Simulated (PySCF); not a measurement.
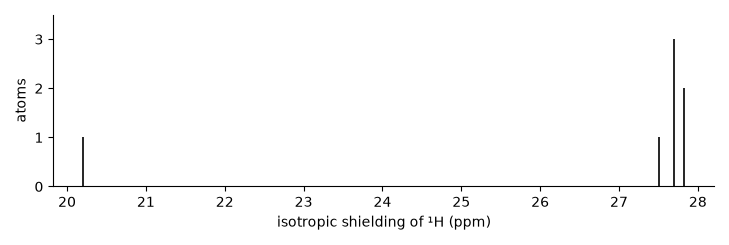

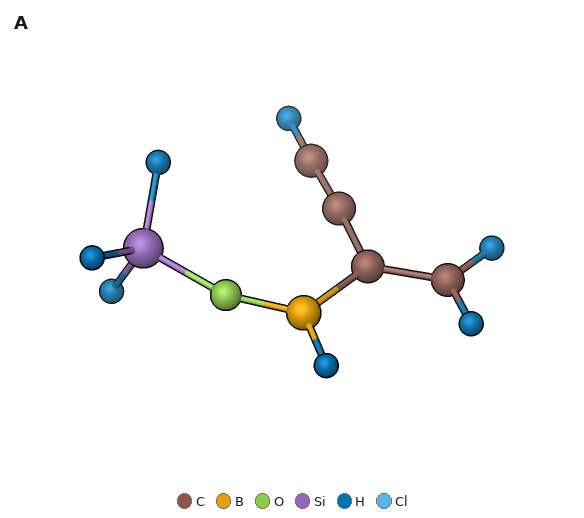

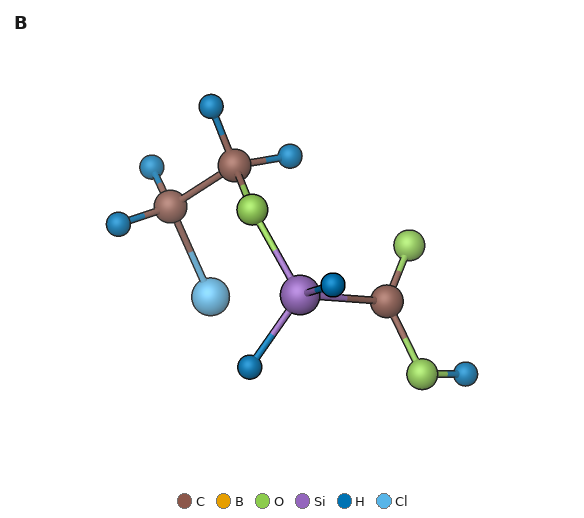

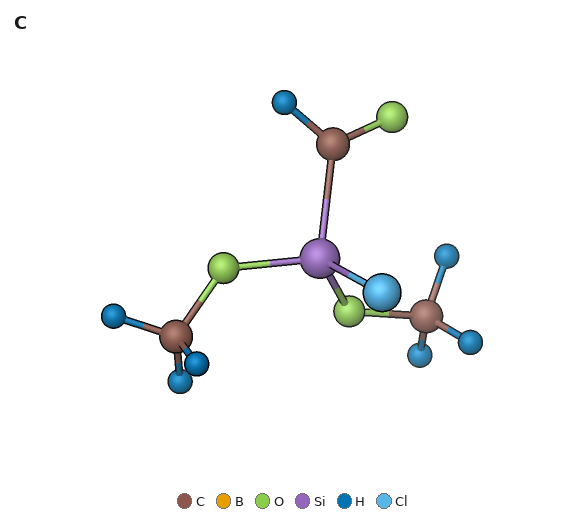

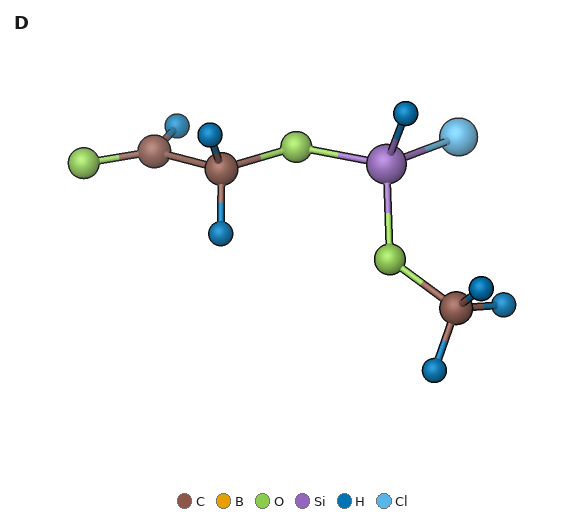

The sticks are computed shieldings of one of the molecules, for one fixed geometry (GFN2-xTB) with near-equal lines merged to their mean. Low shielding means a high chemical shift. Method: GIAO PBE0/pcSseg-1 NMR shielding, non-relativistic, gas phase (PySCF 2.14.0).

### Which molecule gives this pattern?

C, `CO[Si](Cl)(C=O)OC`. Its 7 H atoms give lines at 20.21, 27.51, 27.70 (3 atoms), 27.83 (2 atoms) ppm.

The geometry is semi-empirical. Around B, Si such bond lengths and angles can be off by a tenth of an ångström or more and by several degrees, and values that hang on the shape move with them.

Time and hardware: 4 timed runs behind this (PBE0/pcSseg-1 NMR shielding; inputs of 14 to 15 atoms) took 36 to 67 s of wall time each, on one thread of Arm Neoverse N1. The hosts were shared with other jobs.
